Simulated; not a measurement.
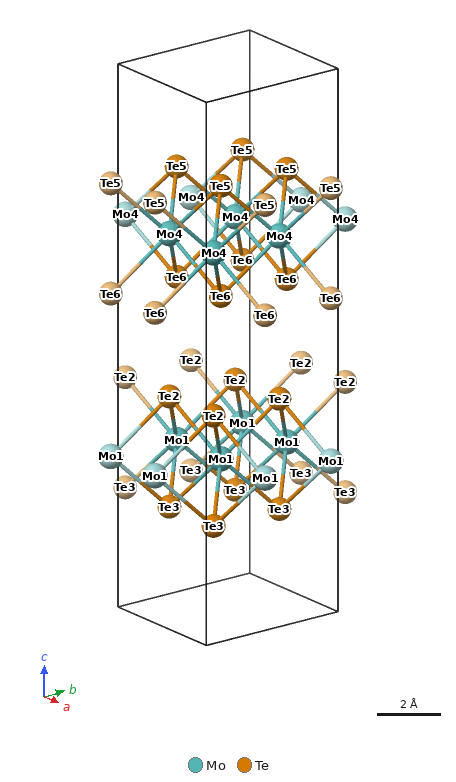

Figure 1. The structure as given in the input (ball-and-stick view of the 2 × 2 repeat of the cell, with the vacuum cut short, seen slightly off an axis; neighbours outside the cell are drawn fainter; atoms are numbered from 1 in the order of the input). An atom can appear more than once, as a periodic image.

# Single-point calculation, with input and output: MoTe$_{2}$

- system: MoTe$_{2}$ (slab, 6 atoms in the cell)
- method: DFT, PBE0, plane waves, PAW

The run did not end well. The geometry comes from this level: r2scan-rvv10. Figures and captions count atoms from 1; the log counts them from 0 in places.

**Input file**
```yaml
crystal:
  lattice:
    - [3.5404929454, 0.0, 0.0]
    - [-1.7702464727, 3.0661568327, 0.0]
    - [0.0, 0.0, 45.5343651168]
  atoms:
    - { symbol: Mo, position: [0.3333333333, 0.6666666667, 0.2295000136] }
    - { symbol: Te, position: [0.6666666667, 0.3333333333, 0.2689414205] }
    - { symbol: Te, position: [0.6666666667, 0.3333333333, 0.1901241041] }
    - { symbol: Mo, position: [0.6666666667, 0.3333333333, 0.3854201665] }
    - { symbol: Te, position: [0.3333333333, 0.6666666667, 0.4247960761] }
    - { symbol: Te, position: [0.3333333333, 0.6666666667, 0.3459787596] }
  periodic: [true, true, false]
kpoints:
  mp_grid: { grid: [6, 6, 1] }
  band_path:
    path:
      - [0.0, 0.0, 0.0]
      - [0.5, 0.0, 0.0]
      - [0.3333333333, 0.3333333333, 0.0]
      - [0.192708, 0.195313, 0.0]
    npoints: 1
hamiltonian:
  xc: pbe0
scf:
  occupations: { method: fixed }
  n_extra_bands: 5
output:
  forces: true
  stress: true
  eigenvalues: true
```

Run as:
```bash
dft run input.yaml --threads 4 --pin off --max-ram 5529MiB --backend cpu --events-out ev --progress --plain --runs-dir out
```

**What the program printed**
```
Warning: output.stress: scf.convergence.dr2_threshold = 1e-7 eV (the SCF's general default) is looser than the 6e-10 eV advised for a printed stress (1e-10 eV for each atom of the cell: 6). What an SCF threshold leaves in a stress goes as its square root, and in the free energy as the threshold itself, and one threshold admits the most on a small cell: of the crystals measured, under no hybrid functional and no lock of the moments, on runs that ended without the residual-converged pass, on stresses that held no estimate of that error, the worst erred by over 100 MPa in a component at 1e-7 eV an atom and by under 5 at 1e-10. Set scf.convergence.dr2_threshold to 6e-10 eV or tighter. The threshold is an SCF's pass mark: one that does not reach it within its budget of iterations ends unconverged, or closes short of it on a stop that the run arms, and scf.convergence.dr2_threshold's page says what that costs each kind of run
Warning: output.stress: scf.exx.energy_threshold = 1e-6 eV is looser than the 6e-8 eV advised for a stress under a hybrid functional (1e-8 eV for each atom of the cell: 6). Every SCF of the exchange loop can meet its threshold on dr2 while the loop round them stops early: no threshold on dr2 bounds what that leaves in the stress. Set scf.exx.energy_threshold to 6e-8 eV or tighter. The threshold is the loop's pass mark: a loop that does not reach it within its budget of cycles ends unconverged, and scf.exx.energy_threshold's page has the law
scf.n_extra_bands = 5 over 46 filled bands (N_el = 92.0): the run solves 51 bands
Engine: dft, aarch64-unknown-linux-gnu
Pseudopotentials: kind: paw
Pseudopotential: Mo, paw, valence charge 14, recommended cutoff 420 eV (normal), Mo.paw
Pseudopotential: Te, paw, valence charge 16, recommended cutoff 420 eV (normal), Te.paw
Functional definition: PBE0
  parameter a = 0.25
  parameter kappa = 0.804
  parameter beta = 0.06672455060314922
  exchange = (1 - a)*pbe_x(kappa = kappa, mu = beta*pi^2/3) + a*exact_x
  correlation = pbe_c(beta = beta)
davidson cushion auto → on  (no smearing: the cushion is to keep the highest requested band from converging to the state above it; pin scf.eigensolver.cushion to override)
Crystal: 6 atoms, lattice volume = 494.308 Å³
Basis set: ecut = 420 eV, 9591 PW (Γ), exchange–correlation on 48×48×640 points (8 copies of the dense FFT grid, shifted against one another)
Bands: 51, of which v1, the nominal top of the filled ones, is band 46 counted from 1 (45 counted from 0)
Symmetry: 12 space group operations
Space group: P-3m1 (ITA 164), of the structure as read, at distance tolerance 7.9e-5 Å
k-points: 7 of 36
Non-local potential: Mo, projectors of the file, l = 0: 3, l = 1: 2, l = 2: 2, l = 3: 1
Non-local potential: Te, projectors of the file, l = 0: 2, l = 1: 2, l = 2: 2, l = 3: 2
PAW form: soft (Blöchl's): semilocal exchange-correlation on the pseudo side does not see the compensation charge
PAW frozen core: Mo, regenerated for the run's functional, and the local potential with it (the file was generated under x = pbe(κ = 0.804, μ = 0.2195149727645171), c = pbe(β = 0.06672455060314922))
PAW frozen core: Te, regenerated for the run's functional, and the local potential with it (the file was generated under x = pbe(κ = 0.804, μ = 0.2195149727645171), c = pbe(β = 0.06672455060314922))
PAW one-centre angular grid: Mo, 590 points (default); XC on 64 Gauss nodes
PAW one-centre angular grid: Te, 590 points (default); XC on 64 Gauss nodes
Initial density: superposition of atomic densities (neutral atoms: chi_scale 0, normalization atom), corrected by the library's trained network
Initial wavefunctions: pseudopotential atomic-orbital guess
Functional: x = pbe(κ = 0.804, μ = 0.2195149727645171), c = pbe(β = 0.06672455060314922), warm-up for x = 0.75 pbe(κ = 0.804, μ = 0.2195149727645171) + 0.25 exact, c = pbe(β = 0.06672455060314922)
SCF iter   1: F=—  HF=-37833.432311 eV  |F-HF|=—  |Δ(HF+E_count)|=         —  Δρ=2.64e-3  dr2=9.14e-2  ethr=1.77e-3  ⟨swp⟩=6.0  Hψ=1513  notcnv=0
preconditioner: auto → none  [insulator: Δε(μ)=1.008 eV  Ē_g=6.204 eV  n_scr=46 (ndim 8)  ℏωp=10.0 eV  f_vac=0.680]
SCF iter   2: F=—  HF=-37833.616303 eV  |F-HF|=—  |Δ(HF+E_count)|=   1.84e-1  Δρ=4.70e-3  dr2=2.22e0  ethr=9.94e-5  ⟨swp⟩=5.1  Hψ=1098  notcnv=0
SCF iter   3: F=—  HF=-37833.442573 eV  |F-HF|=—  |Δ(HF+E_count)|=   1.74e-1  Δρ=1.19e-3  dr2=1.03e-2  ethr=9.94e-5  ⟨swp⟩=4.1  Hψ=952  notcnv=0
SCF iter   4: F=—  HF=-37833.447884 eV  |F-HF|=—  |Δ(HF+E_count)|=   5.31e-3  Δρ=9.48e-4  dr2=2.00e-2  ethr=1.12e-5  ⟨swp⟩=4.0  Hψ=912  notcnv=0
iter 5 solved again at ethr=5.64e-7 eV; its pass at ethr=1.12e-5 eV (dr2=5.19e-4 eV) is discarded
SCF iter   5: F=—  HF=-37833.445679 eV  |F-HF|=—  |Δ(HF+E_count)|=   2.21e-3  Δρ=2.66e-4  dr2=5.75e-4  ethr=5.64e-7  ⟨swp⟩=3.6  Hψ=1692  notcnv=0
SCF iter   6: F=-37833.445692 eV  HF=-37833.445682 eV  |F-HF|=1.06e-5  |Δ(HF+E_count)|=   2.98e-6  Δρ=9.55e-5  dr2=2.33e-5  ethr=5.64e-7  ⟨swp⟩=2.7  Hψ=801  notcnv=0
SCF 1 stopped early in 6 iterations: F = -37833.445692 eV  dr2 = 2.33e-5
  greatest PAW one-centre occupation: 0.998 electrons in one spin orbital (limit 2), on the Mo atom at site 3 (counted from 0), in its partial waves of l = 0
Initial density: handed on by an earlier stage of this run
Initial wavefunctions: those handed on with the density
Functional: x = 0.75 pbe(κ = 0.804, μ = 0.2195149727645171) + 0.25 exact, c = pbe(β = 0.06672455060314922)
Frozen-core exchange: fock
SCF iter   1: F=—  HF=-37850.954336 eV  |F-HF|=—  |Δ(HF+E_count)|=         —  Δρ=5.27e-3  dr2=2.91e-1  ethr=2.54e-7  ⟨swp⟩=9.0  Hψ=1990  notcnv=0
preconditioner: auto → none  [insulator: Δε(μ)=2.122 eV  Ē_g=8.068 eV  n_scr=46 (ndim 8)  ℏωp=10.0 eV  f_vac=0.679]
SCF iter   2: F=—  HF=-37851.041428 eV  |F-HF|=—  |Δ(HF+E_count)|=   8.71e-2  Δρ=6.89e-3  dr2=9.39e-1  ethr=2.54e-7  ⟨swp⟩=7.1  Hψ=1993  notcnv=0  defer=1  recentre
SCF iter   3: F=—  HF=-37850.910310 eV  |F-HF|=—  |Δ(HF+E_count)|=   1.31e-1  Δρ=2.47e-3  dr2=5.52e-2  ethr=2.54e-7  ⟨swp⟩=7.4  Hψ=1892  notcnv=0  defer=2
SCF iter   4: F=—  HF=-37850.928145 eV  |F-HF|=—  |Δ(HF+E_count)|=   1.78e-2  Δρ=1.33e-3  dr2=1.71e-2  ethr=2.54e-7  ⟨swp⟩=4.9  Hψ=1546  notcnv=0
SCF iter   5: F=—  HF=-37850.925109 eV  |F-HF|=—  |Δ(HF+E_count)|=   3.04e-3  Δρ=3.42e-4  dr2=9.94e-4  ethr=2.54e-7  ⟨swp⟩=5.0  Hψ=1204  notcnv=0
SCF iter   6: F=—  HF=-37850.928348 eV  |F-HF|=—  |Δ(HF+E_count)|=   3.24e-3  Δρ=4.40e-4  dr2=3.06e-3  ethr=2.54e-7  ⟨swp⟩=4.0  Hψ=1115  notcnv=0
SCF iter   7: F=—  HF=-37850.927860 eV  |F-HF|=—  |Δ(HF+E_count)|=   4.88e-4  Δρ=2.46e-5  dr2=2.21e-5  ethr=2.54e-7  ⟨swp⟩=4.3  Hψ=1065  notcnv=0
SCF iter   8: F=—  HF=-37850.927979 eV  |F-HF|=—  |Δ(HF+E_count)|=   1.19e-4  Δρ=3.82e-5  dr2=1.72e-5  ethr=3.12e-9  ⟨swp⟩=4.6  Hψ=1206  notcnv=0
SCF iter   9: F=-37850.927976 eV  HF=-37850.927976 eV  |F-HF|=6.89e-8  |Δ(HF+E_count)|=   3.08e-6  Δρ=3.66e-6  dr2=1.22e-6  ethr=3.12e-9  ⟨swp⟩=4.0  Hψ=967  notcnv=0
SCF 2 stopped early in 9 iterations: F = -37850.927976 eV  dr2 = 1.22e-6
  Residual-converged pass: ⟨swp⟩=5.0  Hψ=1227  notcnv=0  max |occ|·‖R‖ = 6.5e-6 eV (tolerance 6.7e-6 eV)  dr2=1.22e-6  dr2_onsite=4.91e-9  max |Δocc| = 0.0e0
hybrid outer 1: dexx = +3.741e-2 eV, tail = 2.74e-4 eV
Frozen-core exchange: fock
SCF iter   1: F=—  HF=-37850.928177 eV  |F-HF|=—  |Δ(HF+E_count)|=         —  Δρ=3.03e-5  dr2=8.06e-6  ethr=1.49e-6  ⟨swp⟩=2.1  Hψ=792  notcnv=0
preconditioner: auto → none  [insulator: Δε(μ)=2.114 eV  Ē_g=7.977 eV  n_scr=46 (ndim 8)  ℏωp=10.0 eV  f_vac=0.679]
SCF iter   2: F=—  HF=-37850.928177 eV  |F-HF|=—  |Δ(HF+E_count)|=   3.46e-7  Δρ=1.39e-5  dr2=1.56e-6  ethr=7.63e-9  ⟨swp⟩=4.0  Hψ=1198  notcnv=0
SCF iter   3: F=—  HF=-37850.928181 eV  |F-HF|=—  |Δ(HF+E_count)|=   3.53e-6  Δρ=6.13e-6  dr2=3.15e-7  ethr=6.93e-10  ⟨swp⟩=4.4  Hψ=1085  notcnv=0
SCF iter   4: F=—  HF=-37850.928181 eV  |F-HF|=—  |Δ(HF+E_count)|=   3.21e-7  Δρ=2.03e-6  dr2=2.69e-8  ethr=2.62e-10  ⟨swp⟩=4.3  Hψ=908  notcnv=0
SCF iter   5: F=—  HF=-37850.928181 eV  |F-HF|=—  |Δ(HF+E_count)|=   5.67e-8  Δρ=1.08e-6  dr2=8.57e-9  ethr=1.93e-11  ⟨swp⟩=5.1  Hψ=1038  notcnv=0  defer=1
SCF iter   6: F=—  HF=-37850.928181 eV  |F-HF|=—  |Δ(HF+E_count)|=   1.48e-9  Δρ=2.97e-7  dr2=1.63e-9  ethr=7.99e-12  ⟨swp⟩=3.0  Hψ=845  notcnv=0
SCF iter   7: F=-37850.928181 eV  HF=-37850.928181 eV  |F-HF|=1.19e-9  |Δ(HF+E_count)|=   9.42e-9  Δρ=3.29e-7  dr2=1.85e-9  ethr=2.33e-12 (applied; sched 1.00e-12)  ⟨swp⟩=5.9  Hψ=976  notcnv=0
SCF 3 converged in 7 iterations: F = -37850.928181 eV  dr2 = 1.85e-9
  Residual-converged pass: ⟨swp⟩=4.0  Hψ=991  notcnv=0  max |occ|·‖R‖ = 7.4e-7 eV (tolerance 7.7e-7 eV)  dr2=1.85e-9  dr2_onsite=2.44e-11  max |Δocc| = 0.0e0
```

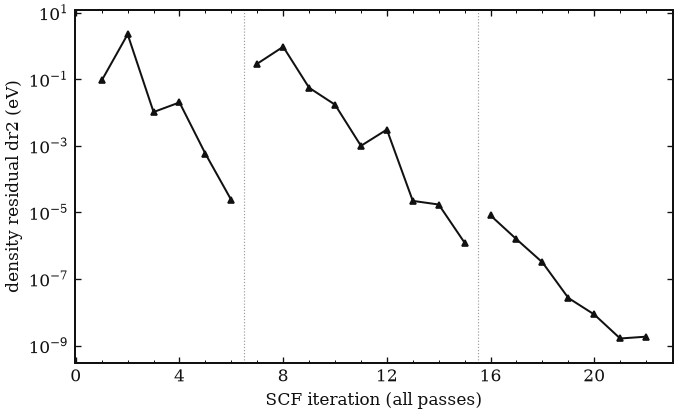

Figure 2. Convergence of the self-consistent field: density residual dr2 against the SCF iteration. The run starts with a semilocal functional; after that each stretch between dotted lines is one SCF of the hybrid functional between two exact rebuilds of the exchange operator by the outer loop. Early passes are stopped at a loose threshold. The passes take 6, 9 and 7 iterations.

```
hybrid outer 2: dexx = +6.733e-6 eV, tail = 7.18e-8 eV, Δε = 1.84e-3 eV (about 5.97e-5 eV left of the loop's levels), ΔF = 1.96e-3 eV/Å (tail 7.92e-4)
NSCF: frozen V_eff on 4 k-points
```

**What the run reported**

- outcome: stopped at the time limit
- hardware: 4 threads of Arm Neoverse V1, 24 GiB of memory available, shared host
- wall time: 9.6 min (CPU time 36 min)
- peak memory: 4.1 GiB

**What went wrong**

The run was cut off by its time limit, so the output is incomplete. The program warns: the exchange loop's threshold is looser than advised for the stress; the SCF threshold is looser than advised for the printed stress.
